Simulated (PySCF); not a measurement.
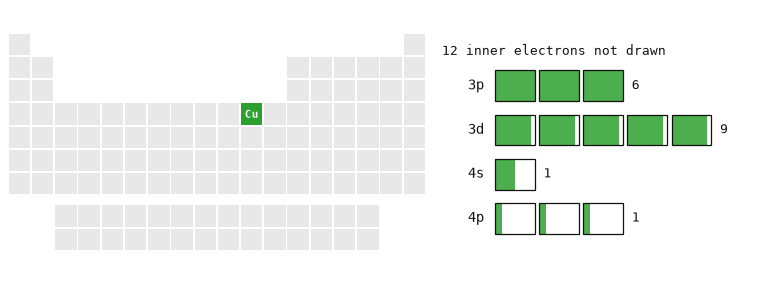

Left, the place of copper in the periodic table; right, the outer shells of the nominal configuration: a box for each of the 2l + 1 orbitals, shaded by the share of the shell that is filled, with the electron count at the right.

## Cu: atomic calculation

System: Cu, configuration 1s2 2s2 2p6 3s2 3p6 3d9 4s1 4p1, multiplicity 4.
Method: unrestricted PW91, aug-cc-pwCVTZ-DK, spin-free X2C-1e, Gaussian nucleus (PySCF).

The input:
```python
from pyscf import gto, scf, dft, mp, cc
import basis_set_exchange as bse
mol = gto.M(atom="Cu 0 0 0", charge=0, spin=3, symmetry="D2h",
            basis=gto.basis.parse(bse.get_basis("aug-cc-pwCVTZ-DK", elements=["Cu"], fmt="nwchem", header=False)),
            nucmod="G")
mf = dft.UKS(mol, xc="PW91,PW91").sfx2c1e()
mf.irrep_nelec = {'Ag': (6, 4), 'B1g': (1, 1), 'B2g': (1, 1), 'B3g': (1, 1), 'B1u': (3, 2), 'B2u': (2, 2), 'B3u': (2, 2)}
mf.kernel()
```

The script is an equivalent of what the driver set up; the driver started from orbitals of its own, so the log can be shorter than this script's would be, and it computed the properties (radii, ⟨L²⟩, response) afterwards. It held the occupations shell by shell, which the script's counts by irreducible representation don't always enforce.

Hardware: 1 CPU thread, shared host.

Launched within a batch (the task file carries these settings):
```bash
OMP_NUM_THREADS=1 python <driver script> TASK.json OUT
```

The program's output (extracts):
```
damping factor = 0
level_shift factor = 0
DIIS = <class 'pyscf.scf.diis.CDIIS'>
diis_start_cycle = 1
diis_space = 10
diis_damp = 0
SCF conv_tol = 1e-09
SCF conv_tol_grad = None
number electrons alpha = 16  beta = 13
XC functionals = PW91,PW91
    J. P. Perdew. In P. Ziesche and H. Eschrig, editors, Proceedings of the 75. WE-Heraeus-Seminar and 21st Annual International Symposium on Electronic Structure of Solids, 11. Berlin, 1991. Akademie Verlag.
    J. P. Perdew, J. A. Chevary, S. H. Vosko, K. A. Jackson, M. R. Pederson, D. J. Singh, and C. Fiolhais.,  Phys. Rev. B 46, 6671 (1992)
    J. P. Perdew, J. A. Chevary, S. H. Vosko, K. A. Jackson, M. R. Pederson, D. J. Singh, and C. Fiolhais.,  Phys. Rev. B 48, 4978 (1993)
    J. P. Perdew. In P. Ziesche and H. Eschrig, editors, Proceedings of the 75. WE-Heraeus-Seminar and 21st Annual International Symposium on Electronic Structure of Solids, 11. Berlin, 1991. Akademie Verlag.
    J. P. Perdew, J. A. Chevary, S. H. Vosko, K. A. Jackson, M. R. Pederson, D. J. Singh, and C. Fiolhais.,  Phys. Rev. B 46, 6671 (1992)
    J. P. Perdew, J. A. Chevary, S. H. Vosko, K. A. Jackson, M. R. Pederson, D. J. Singh, and C. Fiolhais.,  Phys. Rev. B 48, 4978 (1993)
cycle= 1 E= -1654.74959590496  delta_E= -0.0225  |g|= 0.283  |ddm|= 0.479
cycle= 2 E= -1654.70181696389  delta_E= 0.0478  |g|= 0.694  |ddm|= 0.452
cycle= 3 E= -1654.76259391075  delta_E= -0.0608  |g|= 0.0637  |ddm|= 0.206
cycle= 4 E= -1654.76330425152  delta_E= -0.00071  |g|= 0.00215  |ddm|= 0.0305
cycle= 5 E= -1654.76330538561  delta_E= -1.13e-06  |g|= 0.000378  |ddm|= 0.00357
cycle= 6 E= -1654.7633054273  delta_E= -4.17e-08  |g|= 6.39e-05  |ddm|= 0.00105
cycle= 7 E= -1654.76330542804  delta_E= -7.4e-10  |g|= 1.57e-06  |ddm|= 0.000212
converged SCF energy = -1654.76330542804  <S^2> = 3.7507397  2S+1 = 4.0003698
```

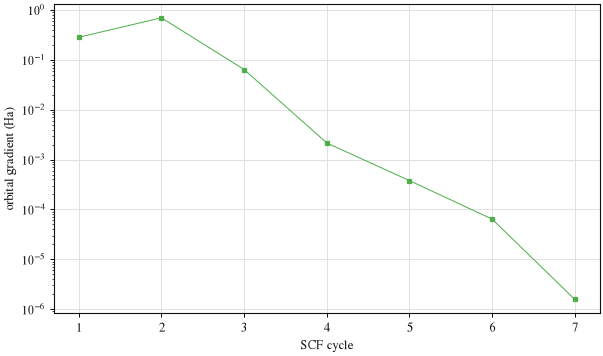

Convergence: orbital gradient against the SCF cycle. The residual comes down, with one marked jump up, by a factor of about 2, at step 2. It goes from 0.28 to 1.6×10⁻⁶ in 7 steps.

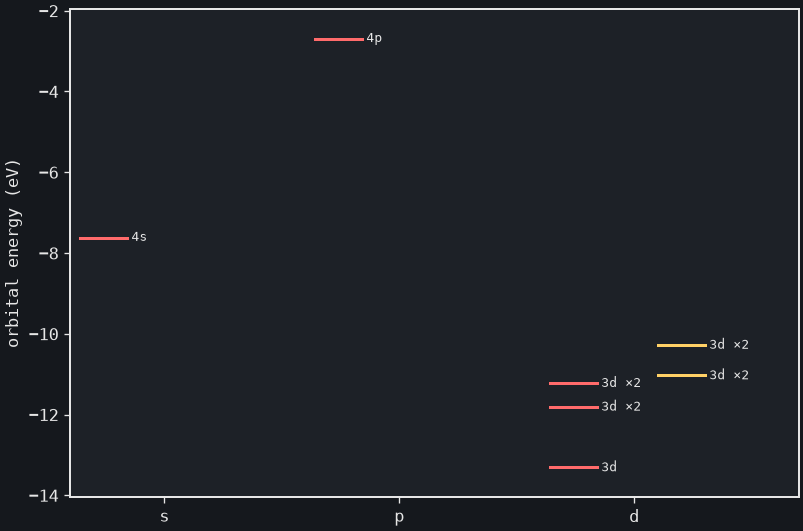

Orbital energies of the mean field, from the top down to −13.3 eV, by angular momentum, α spin at the left of each column and β at the right; ×n counts the orbitals under one label. Empty levels that the record names by l alone aren't drawn. The highest filled orbital is 4p α at −2.69 eV, the lowest empty one d β at −9.97 eV.

Results in brief:

- outcome: converged
- total energy: −1654.7633 hartree
- ⟨S²⟩: 3.751
- ⟨L²⟩: 8.01
- SCF iterations: 7
- CPU time: 2.1 s (integrals apart)

Remarks:

This is not the ground configuration of the species. ⟨L²⟩ departs from that of the intended term, so the determinant mixes terms.
